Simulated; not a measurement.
## The stack of 2H-WS2 under Nb2COS MXene, shifted by a third of the diagonal between two gates

Wanted: Fermi level and gate voltage of the stack of 2H-WS2 under Nb2COS MXene, shifted by a third of the diagonal as it is charged.

Program: an electronic-structure code. Level of theory: plane-wave DFT, LDA, built-in PAW. Results are calculated unless marked as measured.

### Step 1. Set-up

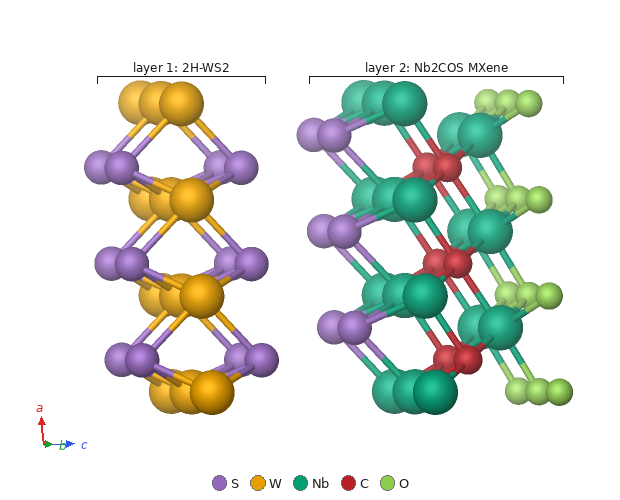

The starting structure, seen from the side, with the c axis across the page (sulfur purple, tungsten orange, niobium teal, carbon red, oxygen green). 3×2×1 cells are drawn. Bonds to atoms that aren't drawn are left out. Some periodic images of atoms are drawn too.

The cell holds 8 atoms: 3 S, 1 W, 2 Nb, 1 C and 1 O. Cell: a = 3.165 Å, b = 3.165 Å, c = 54.634 Å, α = 90.0°, β = 90.0°, γ = 120.0°. Regions: layer 1: 2H-WS2, 3 atoms (2 S and 1 W); layer 2: Nb2COS MXene, 5 atoms (1 S, 2 Nb, 1 C and 1 O). Vacuum lies along c.

### Step 2. Relaxation

r

The starting cell is a guess, so the in-plane lattice and the atoms are relaxed first, with the slab cut off from its images along the normal.

input.yaml reads:

```yaml
crystal:
  lattice:
    - [3.165288, 0.0, 0.0]
    - [-1.582644, 2.7412198183, 0.0]
    - [0.0, 0.0, 54.6343154886]
  atoms:
    - { symbol: S, position: [0.3333333333, 0.6666666667, 0.3916952159] }
    - { symbol: W, position: [0.0, 0.0, 0.423503249] }
    - { symbol: S, position: [0.3333333333, 0.6666666667, 0.4553112821] }
    - { symbol: S, position: [0.6666666667, 0.3333333333, 0.5102218264] }
    - { symbol: Nb, position: [0.0, 0.0, 0.5423024437] }
    - { symbol: C, position: [0.3333333333, 0.6666666667, 0.5650561534] }
    - { symbol: Nb, position: [0.6666666667, 0.3333333333, 0.587809863] }
    - { symbol: O, position: [0.0, 0.0, 0.6083047841] }
  periodic: [true, true, false]
kpoints:
  mp_grid: { grid: [12, 12, 1] }
hamiltonian:
  xc: lda
scf:
  occupations: { method: fermi_dirac, width: 0.05 }
  convergence: { dr2_threshold: 1.0e-09 }
relax:
  f_tol: 0.004
  max_steps: 90
  cell: {}
output:
  write_potential: true
  write_density: true
  volumetric_format: npy
```

Started as:

```console
> dft run input.yaml --threads 4 --pin off --max-ram 12288MiB --backend cpu --events-out ev --progress --plain --runs-dir out
```

Numbers of over 12 decimals in the logs are rounded to 6 here.

The program printed:

```text
Warning: relax.cell: scf.convergence.dr2_threshold = 1e-9 eV is looser than the 1.67807290302e-10 eV advised for a relaxation that steers and ends on the stress (1e-10 eV for each atom of the cell: 8, times the square of relax.cell.stress_2d_tol = 0.05 N/m over 21.8 Å (the atoms' height at the walk's start and 5 Å past either face), 2.290e-2 GPa, over a crystal's default 0.05). What an SCF threshold leaves in a stress goes as its square root, and in the free energy as the threshold itself, and one threshold admits the most on a small cell: [figures from the program's tests cut] Set scf.convergence.dr2_threshold to 1.67807290302e-10 eV or tighter. [rest of the remark cut]
Engine: dft, aarch64-unknown-linux-gnu
Pseudopotentials: kind: paw
Pseudopotential: S, paw, valence charge 6, recommended cutoff 420 eV (normal), S.paw
Pseudopotential: W, paw, valence charge 14, recommended cutoff 420 eV (normal), W.paw
Pseudopotential: Nb, paw, valence charge 13, recommended cutoff 420 eV (normal), Nb.paw
Pseudopotential: C, paw, valence charge 4, recommended cutoff 420 eV (normal), C.paw
Pseudopotential: O, paw, valence charge 6, recommended cutoff 420 eV (normal), O.paw
Functional definition: SPW92
  exchange = slater_x
  correlation = pw_c
Crystal: 8 atoms, lattice volume = 474.048 Å³
Basis set: ecut = 420 eV, 9159 PW (Γ)
Bands: 42, of which v1, the nominal top of the filled ones, is band 34 counted from 1 (33 counted from 0)
Symmetry: 6 space group operations
Space group: P3m1 (ITA 156), of the structure as read, at distance tolerance 7.8e-5 Å
k-points: 19 of 144 (time reversal used)
Non-local potential: S, projectors of the file, l = 0: 2, l = 1: 2, l = 2: 2
Non-local potential: W, projectors of the file, l = 0: 3, l = 1: 2, l = 2: 2, l = 3: 1
Non-local potential: Nb, projectors of the file, l = 0: 3, l = 1: 2, l = 2: 2, l = 3: 1
Non-local potential: C, projectors of the file, l = 0: 2, l = 1: 2, l = 2: 1
Non-local potential: O, projectors of the file, l = 0: 2, l = 1: 2, l = 2: 1
PAW form: soft (Blöchl's): semilocal exchange-correlation on the pseudo side does not see the compensation charge
PAW frozen core: S, regenerated for the run's functional, and the local potential with it (the file was generated under x = pbe(κ = 0.804, μ = 0.219515), c = pbe(β = 0.066725))
PAW frozen core: W, regenerated for the run's functional, and the local potential with it (the file was generated under x = pbe(κ = 0.804, μ = 0.219515), c = pbe(β = 0.066725))
PAW frozen core: Nb, regenerated for the run's functional, and the local potential with it (the file was generated under x = pbe(κ = 0.804, μ = 0.219515), c = pbe(β = 0.066725))
PAW frozen core: C, regenerated for the run's functional, and the local potential with it (the file was generated under x = pbe(κ = 0.804, μ = 0.219515), c = pbe(β = 0.066725))
PAW frozen core: O, regenerated for the run's functional, and the local potential with it (the file was generated under x = pbe(κ = 0.804, μ = 0.219515), c = pbe(β = 0.066725))
PAW one-centre angular grid: S, 110 points (default); XC on 64 Gauss nodes
PAW one-centre angular grid: W, 590 points (default); XC on 64 Gauss nodes
PAW one-centre angular grid: Nb, 590 points (default); XC on 64 Gauss nodes
PAW one-centre angular grid: C, 110 points (default); XC on 64 Gauss nodes
PAW one-centre angular grid: O, 110 points (default); XC on 64 Gauss nodes
Initial density: superposition of atomic densities (neutral atoms: chi_scale 0, normalization atom), corrected by the library's trained network
Initial wavefunctions: pseudopotential atomic-orbital guess
Functional: x = slater, c = lda
SCF iter   1: F=—  HF=-22427.858155 eV  |F-HF|=—  |Δ(HF+E_count)|=         —  Δρ=4.84e-3  dr2=4.30e-1  ethr=1.77e-3  ⟨swp⟩=12.9  Hψ=5479  notcnv=0  defer=2
preconditioner: auto → LDOS  [metal: Δε(μ)=0.061 eV  Ē_g=7.833 eV  σ=0.050 eV  W_gap=0.28  n_scr=34 (ndim 8)  ℏωp=11.3 eV  f_vac=0.724  D(μ)=1.95/eV (n_scr^D=14)  β→1.0]
SCF iter   2: F=—  HF=-22428.475930 eV  |F-HF|=—  |Δ(HF+E_count)|=   6.18e-1  Δρ=1.59e-2  dr2=2.44e1  ethr=6.32e-4  ⟨swp⟩=4.5  Hψ=2160  notcnv=0  defer=24  recentre
SCF iter   3: F=—  HF=-22427.840975 eV  |F-HF|=—  |Δ(HF+E_count)|=   6.35e-1  Δρ=3.05e-3  dr2=1.68e-1  ethr=6.32e-4  ⟨swp⟩=4.9  Hψ=2328  notcnv=0  defer=17
SCF iter   4: F=—  HF=-22427.831446 eV  |F-HF|=—  |Δ(HF+E_count)|=   9.53e-3  Δρ=1.65e-3  dr2=8.26e-2  ethr=2.47e-4  ⟨swp⟩=2.9  Hψ=1410  notcnv=0  defer=21
SCF iter   5: F=—  HF=-22427.825928 eV  |F-HF|=—  |Δ(HF+E_count)|=   5.52e-3  Δρ=6.88e-4  dr2=1.71e-2  ethr=1.21e-4  ⟨swp⟩=3.1  Hψ=1315  notcnv=0  defer=22
SCF iter   6: F=—  HF=-22427.825101 eV  |F-HF|=—  |Δ(HF+E_count)|=   8.27e-4  Δρ=3.09e-4  dr2=9.60e-3  ethr=2.52e-5  ⟨swp⟩=2.6  Hψ=1141  notcnv=0  defer=22
SCF iter   7: F=—  HF=-22427.824644 eV  |F-HF|=—  |Δ(HF+E_count)|=   4.57e-4  Δρ=1.75e-4  dr2=4.90e-3  ethr=1.41e-5  ⟨swp⟩=1.6  Hψ=848  notcnv=0  defer=22
SCF iter   8: F=—  HF=-22427.824353 eV  |F-HF|=—  |Δ(HF+E_count)|=   2.91e-4  Δρ=1.05e-4  dr2=1.62e-3  ethr=7.21e-6  ⟨swp⟩=2.3  Hψ=994  notcnv=0  defer=22
SCF iter   9: F=—  HF=-22427.824281 eV  |F-HF|=—  |Δ(HF+E_count)|=   7.20e-5  Δρ=7.59e-5  dr2=8.28e-4  ethr=2.39e-6  ⟨swp⟩=2.6  Hψ=1153  notcnv=0  defer=22
SCF iter  10: F=—  HF=-22427.824220 eV  |F-HF|=—  |Δ(HF+E_count)|=   6.07e-5  Δρ=2.55e-5  dr2=5.32e-6  ethr=1.22e-6  ⟨swp⟩=2.4  Hψ=1016  notcnv=0  defer=23
SCF iter  11: F=—  HF=-22427.823895 eV  |F-HF|=—  |Δ(HF+E_count)|=   3.26e-4  Δρ=1.30e-5  dr2=2.76e-6  ethr=7.83e-9  ⟨swp⟩=4.2  Hψ=1998  notcnv=0  defer=24
SCF iter  12: F=—  HF=-22427.823894 eV  |F-HF|=—  |Δ(HF+E_count)|=   4.43e-7  Δρ=5.21e-6  dr2=3.23e-7  ethr=4.07e-9  ⟨swp⟩=3.1  Hψ=1347  notcnv=0  defer=24
SCF iter  13: F=—  HF=-22427.823894 eV  |F-HF|=—  |Δ(HF+E_count)|=   1.75e-8  Δρ=2.94e-6  dr2=1.87e-7  ethr=4.75e-10  ⟨swp⟩=3.1  Hψ=1722  notcnv=0  defer=24
SCF iter  14: F=—  HF=-22427.823894 eV  |F-HF|=—  |Δ(HF+E_count)|=   1.98e-8  Δρ=8.15e-7  dr2=2.69e-8  ethr=2.74e-10  ⟨swp⟩=2.6  Hψ=1195  notcnv=0  defer=24
SCF iter  15: F=—  HF=-22427.823894 eV  |F-HF|=—  |Δ(HF+E_count)|=   1.54e-9  Δρ=3.58e-7  dr2=1.30e-9  ethr=3.96e-11  ⟨swp⟩=2.9  Hψ=1386  notcnv=0  defer=24
SCF iter  16: F=-22427.823894 eV  HF=-22427.823894 eV  |F-HF|=1.53e-10  |Δ(HF+E_count)|=  1.13e-10  Δρ=9.99e-8  dr2=5.02e-11  ethr=1.47e-12  ⟨swp⟩=13.4  Hψ=7138  notcnv=0
SCF 1 converged in 16 iterations: F = -22427.823894 eV  dr2 = 5.02e-11
  greatest PAW one-centre occupation: 1.000 electrons in one spin orbital (limit 2), on the W atom at site 1 (counted from 0), in its partial waves of l = 0
[...]
relax step   3: F+E_penalty+E_count = -22428.67373415 eV  Δ(F+E_penalty+E_count) = -2.255e-2 eV  max|allowed force component| = 2.686e-1 eV/Å  Δτ_max = 0.1949 Å  P = +0.219 N/m  Ω = 467.330 Å³  energy of the carried Pulay correction = +2.134e-3 eV  fix = [c, alpha, beta]  reactions: c +0.000 N/m  (13 SCF iters, accepted)
[...]
relax step   4: F+E_penalty+E_count = -22428.67734827 eV  Δ(F+E_penalty+E_count) = -3.614e-3 eV  max|allowed force component| = 4.289e-2 eV/Å  Δτ_max = 0.0850 Å  P = +1.199 N/m  Ω = 465.312 Å³  energy of the carried Pulay correction = +2.781e-3 eV  fix = [c, alpha, beta]  reactions: c +0.000 N/m  (13 SCF iters, accepted)
[...]
relax step   5: F+E_penalty+E_count = -22428.67886724 eV  Δ(F+E_penalty+E_count) = -1.519e-3 eV  max|allowed force component| = 2.237e-2 eV/Å  Δτ_max = 0.0547 Å  P = +0.019 N/m  Ω = 467.164 Å³  energy of the carried Pulay correction = +2.187e-3 eV  fix = [c, alpha, beta]  reactions: c +0.000 N/m  (12 SCF iters, accepted)
[...]
relax step   6: F+E_penalty+E_count = -22428.67902134 eV  Δ(F+E_penalty+E_count) = -1.541e-4 eV  max|allowed force component| = 1.091e-2 eV/Å  Δτ_max = 0.0141 Å  P = +0.063 N/m  Ω = 467.230 Å³  energy of the carried Pulay correction = +2.166e-3 eV  fix = [c, alpha, beta]  reactions: c +0.000 N/m  (10 SCF iters, accepted)
[...]
relax step   7: F+E_penalty+E_count = -22428.67899822 eV  Δ(F+E_penalty+E_count) = +2.311e-5 eV  max|allowed force component| = 4.799e-3 eV/Å  Δτ_max = 0.0064 Å  P = -0.000 N/m  Ω = 467.370 Å³  energy of the carried Pulay correction = +2.121e-3 eV  fix = [c, alpha, beta]  reactions: c -0.000 N/m  (10 SCF iters, accepted)
[...]
relax step   8: F+E_penalty+E_count = -22428.67899899 eV  Δ(F+E_penalty+E_count) = -7.665e-7 eV  max|allowed force component| = 3.323e-3 eV/Å  Δτ_max = 0.0004 Å  P = -0.000 N/m  Ω = 467.371 Å³  energy of the carried Pulay correction = +2.121e-3 eV  fix = [c, alpha, beta]  reactions: c -0.000 N/m  (8 SCF iters, accepted)
Initial wavefunctions: pseudopotential atomic-orbital guess (no wavefunctions were taken with the density)
iter 1 solved again at ethr=1.78e-7 eV; its pass at ethr=3.10e-3 eV (dr2=1.21e-4 eV) is discarded
SCF iter   1: F=—  HF=-22428.677324 eV  |F-HF|=—  |Δ(HF+E_count)|=         —  Δρ=3.36e-5  dr2=8.54e-7  ethr=1.78e-7  ⟨swp⟩=6.9  Hψ=10078  notcnv=0
SCF iter   2: F=—  HF=-22428.676998 eV  |F-HF|=—  |Δ(HF+E_count)|=   3.26e-4  Δρ=1.30e-5  dr2=5.38e-7  ethr=1.26e-9  ⟨swp⟩=4.3  Hψ=2340  notcnv=0
SCF iter   3: F=—  HF=-22428.676998 eV  |F-HF|=—  |Δ(HF+E_count)|=   1.14e-7  Δρ=2.09e-6  dr2=9.19e-8  ethr=7.92e-10  ⟨swp⟩=2.8  Hψ=1344  notcnv=0
SCF iter   4: F=—  HF=-22428.676998 eV  |F-HF|=—  |Δ(HF+E_count)|=   5.15e-8  Δρ=3.32e-6  dr2=6.33e-7  ethr=1.35e-10  ⟨swp⟩=4.5  Hψ=2007  notcnv=0  recentre
SCF iter   5: F=—  HF=-22428.676998 eV  |F-HF|=—  |Δ(HF+E_count)|=   5.95e-8  Δρ=6.80e-7  dr2=8.71e-9  ethr=1.35e-10  ⟨swp⟩=3.1  Hψ=1396  notcnv=0
SCF iter   6: F=—  HF=-22428.676998 eV  |F-HF|=—  |Δ(HF+E_count)|=  3.06e-10  Δρ=4.09e-7  dr2=3.30e-9  ethr=1.28e-11  ⟨swp⟩=3.5  Hψ=1704  notcnv=0
SCF iter   7: F=-22428.676998 eV  HF=-22428.676998 eV  |F-HF|=3.64e-12  |Δ(HF+E_count)|=  3.53e-10  Δρ=1.54e-7  dr2=2.72e-10  ethr=1.47e-12  ⟨swp⟩=14.8  Hψ=8159  notcnv=0
SCF 9 converged in 7 iterations: F = -22428.676998 eV  dr2 = 2.72e-10
relax step   9: F+E_penalty+E_count = -22428.67699794 eV  Δ(F+E_penalty+E_count) = +2.001e-3 eV  max|allowed force component| = 3.451e-3 eV/Å  Δτ_max = 0.0000 Å  P = -0.042 N/m  Ω = 467.371 Å³  fix = [c, alpha, beta]  reactions: c -0.000 N/m  stress off target by 4.18e-2 N/m on what of the cell is left free  SCF on the basis re-selected at this cell (its energy is not comparable with the rows above)  (7 SCF iters)
basis re-selected at this cell: Δ(F+E_penalty+E_count) = +2.001e-3 eV, ΔP = -0.042 N/m vs the last step (what re-selecting the basis moved, of the pressure what is left beyond the Pulay correction that the steps carried, after the strain that the cell walked since its last selection, with what the two solves' SCF thresholds leave and, on support functions, any second-order correction that the steps lacked; it is no m [...]
WARN: The output density's exchange-correlation potential varies sharply where the density is thin. Do not read a vacuum level from v_tot or v_xc, or from such a field of the output density. On a cell that repeats whose density bears no net charge and no dipole along the vacuum's axis use v_es (v_loc + v_h of the components); under efield.dipole_correction with no amplitude use v_es + v_field, which holds any externa [...]
SCF converged after 7 iterations
Free energy (F): -22428.676998 eV
Harris-Foulkes:  -22428.676998 eV  (|F-HF|=3.64e-12)
Internal energy: -22428.659963 eV  (E = F + TS)
E sigma→0 (E₀):  -22428.668480 eV
Entropy (-TS):   -0.017035 eV (-2.129 meV/atom)
Fermi energy:    -5.600476 eV
--- Per-component energies (eV) ---
  E_band       = -1641.169542
  E_kinetic    = 1835.708326
  E_local      = -456027.692809  (includes V_loc(G=0)·N_el)
  E_nonlocal   = 416.270020
  E_hartree    = 226815.996223
  E_xc         = -1028.347228
  E_vxc        = -1087.008308  (∫ρ·V_xc dr)
  E_paw        = -16183.257438  (= ΣΔE_a)
  E_vpaw       = -410.441583  (= ΣTr[D̂ρ^β])
  E_aug_tail   = 0.002439  (compensation charges beyond the density's cutoff)
  E_ewald      = 221740.906614
  E_core_change = 1.753888  (= ΣΔE_core)
  E_smearing   = -0.017035  (= −TS)
  E_closure    = 0.000000  (closes the sum)
  Σ components = -22428.676998   (vs F -22428.676998, Δ=0.00e0)
--- Forces (eV/Å), atoms counted from 1 ---
  atom   1  S     -0.00000000    -0.00000000    -0.00006721
  atom   2  W      0.00000000     0.00000000     0.00044027
  atom   3  S     -0.00000000    -0.00000000     0.00012519
  atom   4  S      0.00000000     0.00000000     0.00063858
  atom   5  Nb     0.00000000    -0.00000000    -0.00186879
  atom   6  C      0.00000000     0.00000000     0.00362805
  atom   7  Nb    -0.00000000    -0.00000000    -0.00223307
  atom   8  O      0.00000000    -0.00000000     0.00075236
  max |Σ_I F_I| component: 1.42e-3 eV/Å
--- 2D stress c σ (N/m, compression-positive) ---
       -0.041777       0.000000      -0.000000
       -0.000000      -0.041777      -0.000000
       -0.000000      -0.000000      -0.000000
  P = ½ c Tr σ = -0.0418 N/m
--- Band table (eV; the first three rows and the last of 19) ---
  k-point 0: bands = [... 30 lower, -6.4078, -6.4078, -6.1320, -6.0154, -6.0154, -5.5740, -4.3207, -4.3207, ... 4 higher]
  k-point 1: bands = [... 30 lower, -7.0605, -6.8539, -6.2890, -5.9551, -5.5607, -5.2279, -4.2856, -4.1954, ... 4 higher]
  k-point 2: bands = [... 30 lower, -7.2090, -7.2040, -6.7002, -6.3344, -5.2125, -4.7487, -4.2388, -3.6960, ... 4 higher]
  k-point 18: bands = [... 30 lower, -9.0530, -8.5071, -6.1440, -5.1116, -4.8939, -4.2461, -4.1438, -3.6122, ... 4 higher]
  the weakly bound empty levels are not read free of the cell's end (no_gap_told)
--- Relaxed structure (8 steps of the walk, 8 accepted, 1 SCFs on fresh bases) ---
  F+E_penalty+E_count = -22428.67699794 eV   max|allowed force component| = 3.451e-3 eV/Å   (the final SCF, on the basis selected at the relaxed cell)
  cell:  # Å, volume = 467.3706 Å³
    - [3.142915, 0, 0]
    - [-1.571457, 2.721844, 0]
    - [0, 0, 54.6343154886]
  atoms:
    - { symbol: S, position: [0.333333, 0.666667, 0.399345] }
    - { symbol: W, position: [-1.8503717076816706e-17, -3.2381504885438984e-17, 0.427807] }
    - { symbol: S, position: [0.333333, 0.666667, 0.456241] }
    - { symbol: S, position: [0.666667, 0.333333, 0.509839] }
    - { symbol: Nb, position: [-1.8503717076816622e-17, -3.2381504885438823e-17, 0.540113] }
    - { symbol: C, position: [0.333333, 0.666667, 0.562460] }
    - { symbol: Nb, position: [0.666667, 0.333333, 0.584867] }
    - { symbol: O, position: [-1.850371707681668e-17, -3.2381504885438934e-17, 0.603533] }
```

The job ended after 2.3 min (4 threads of Arm Neoverse V1, shared host; peak memory 0.97 GiB).

Relaxation path:

```csv
step,energy less that of the first step (eV),largest force component (eV/Å),volume (Å³)
1,0.0000,3.0634,474.05
2,-0.8273,0.4203,468.00
3,-0.8498,0.2686,467.33
4,-0.8535,0.0429,465.31
5,-0.8550,0.0224,467.16
6,-0.8551,0.0109,467.23
7,-0.8551,0.0048,467.37
8,-0.8551,0.0033,467.37
9*,-0.8531,0.0035,467.37
```

Relaxation steps marked * repeat the geometry before them on a plane-wave basis chosen anew for their cell, so energy and pressure can jump there.

Forces are held to the 6 operations that the run works with; a distortion that breaks them can't arise in this run.

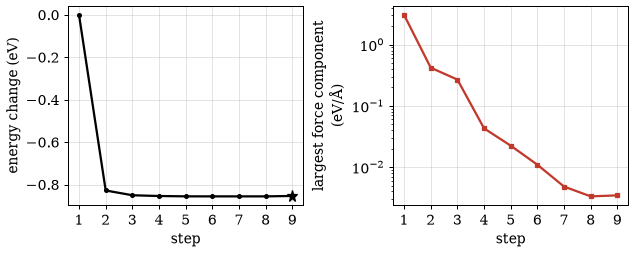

Energy and largest force along the relaxation. Stars mark steps on a basis chosen anew.

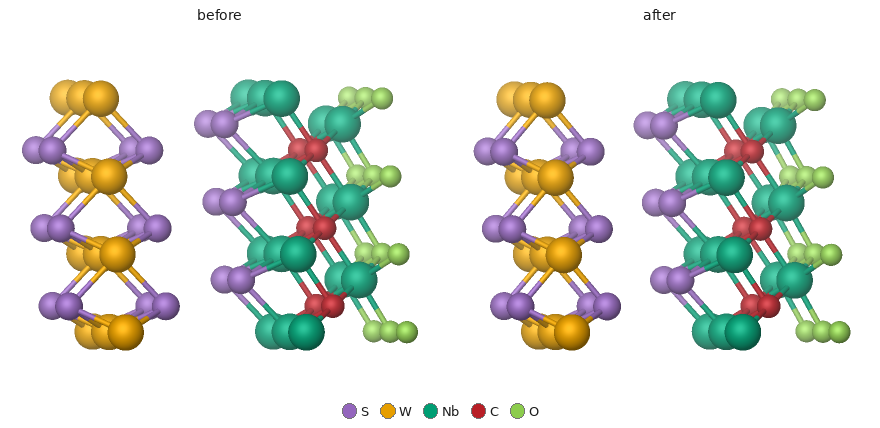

The structure before and after the relaxation, drawn at the same scale. Bonds to atoms that aren't drawn are left out.

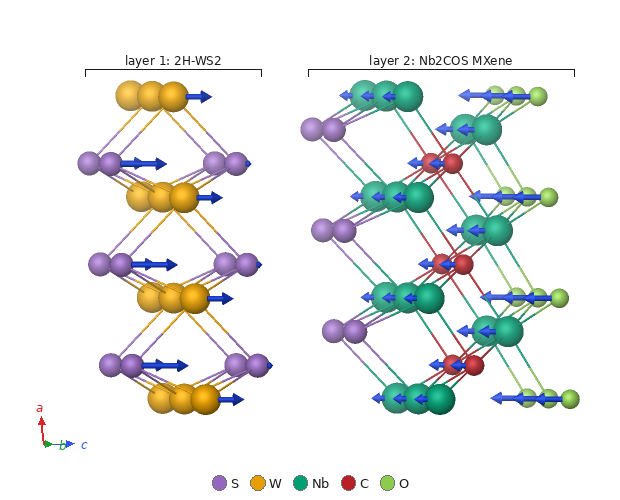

Displacements in the relaxation, exaggerated, measured against the changing cell; the longest in the cell stands for 0.42 Å. Bonds to atoms that aren't drawn are left out. 3×2×1 cells are drawn. Some periodic images of atoms are drawn too.

```csv
cell as run,before,after,change
a (Å),3.165,3.143,-0.7 %
b (Å),3.165,3.143,-0.7 %
```

The atoms that moved most (Å, along periodic axes as changes of fractional coordinates times the final cell, across vacuum about the mean position):

```csv
atom,dx,dy,dz,length
S1,0.000,0.000,0.418,0.418
O8,0.000,0.000,-0.261,0.261
W2,0.000,0.000,0.235,0.235
Nb7,0.000,0.000,-0.161,0.161
C6,0.000,0.000,-0.142,0.142
Nb5,0.000,0.000,-0.120,0.120
S3,0.000,0.000,0.051,0.051
S4,0.000,0.000,-0.021,0.021
```

Numbers from this step:

```yaml
energy_at_zero_smearing: -22428.6685 eV
```

The lattice constant a goes from 3.165 to 3.143 Å.

[end of part 1 of 3]

[Logs are printed without paths, hosts, clocks, repeated set-up lines and the standing remarks that a program may print on its own settings, such as how far it seeks lower states.]

[Hosts, paths, dates, database ids (printed as entryN), source tags and the programs' standing remarks are cut or masked in the printed files.]

[Maps of the electrostatic potential energy from the program leave out the sawtooth potential of an applied field or a dipole correction, so their vacuum need not be flat; planar profiles and work functions include it.]
